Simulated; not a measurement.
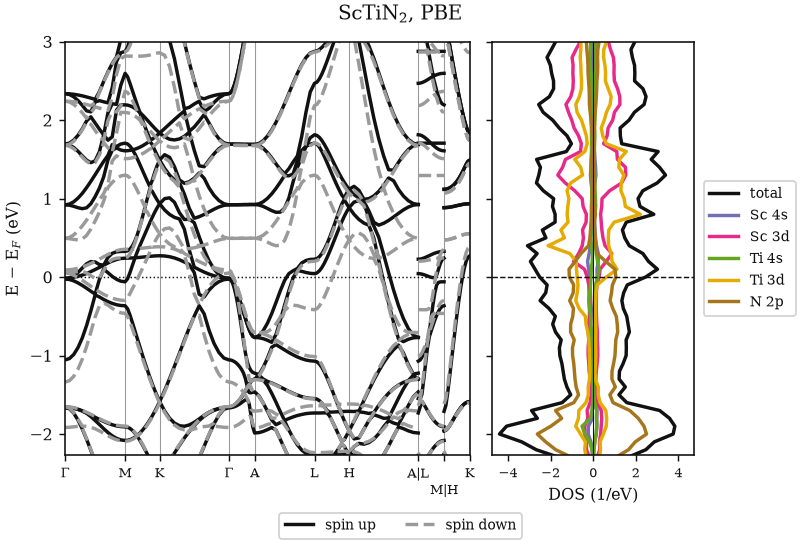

Band structure and density of states. Energies are counted from the Fermi level. The partial curves are projected on Löwdin-orthogonalised atomic shells. Spin-down states are drawn negative.

Q: Which Bravais lattice do the labels of the path belong to?

A: A hexagonal (primitive) lattice: the path Γ–M–K–Γ–A–L–H–A|L–M|H–K runs through the special points of its Brillouin zone.

System: ScTiN2, space group P6/mmm (No. 191), 4 atoms in the cell.

```cif
data_structure
_symmetry_space_group_name_H-M 'P 1'
_symmetry_Int_Tables_number 1
_cell_length_a 3.7551
_cell_length_b 3.7551
_cell_length_c 7.5561
_cell_angle_alpha 90.000
_cell_angle_beta 90.000
_cell_angle_gamma 120.000
_cell_volume 92.27
loop_
_atom_site_label
_atom_site_type_symbol
_atom_site_fract_x
_atom_site_fract_y
_atom_site_fract_z
_atom_site_occupancy
Sc1 Sc 0.00000 0.00000 0.00000 1
Ti1 Ti 0.00000 0.00000 0.50000 1
N1 N 0.00000 0.00000 0.25887 1
N2 N 0.00000 0.00000 0.74113 1
```

DFT PBE, scalar-relativistic, plane waves, PAW, spin-polarised, 12×12×6 k mesh, 420 eV cutoff, Gaussian smearing of 0.1 eV.

Q: Metal, semiconductor or insulator?

A: A metal: 3 spin-up and 3 spin-down bands cross the Fermi level along this path.

Q: What carries the states at the Fermi level?

A: By projected weight, the states within 0.3 eV of the Fermi level are N 2p (40 %), Ti 3d (30 %) and Sc 3d (15 %).

Q: What is the density of states at the Fermi level?

A: The density of states at the Fermi level is about 4.7 per eV and cell (mean within 0.25 eV), or 1.2 per atom.

The structure is an invented one, so it need not be a known or stable phase.

Time and hardware: a run of the calculation behind this (4 atoms in its input, 2 SCF iterations) took 87 s of wall time on one thread of Arm Neoverse V1, with a peak memory of 0.56 GiB. The command was `dft run input.yaml --threads 1 --pin off --max-ram 2560MiB --backend cpu --events-out ev --progress --plain --runs-dir out`. The host was shared with other jobs. The program was a development build.
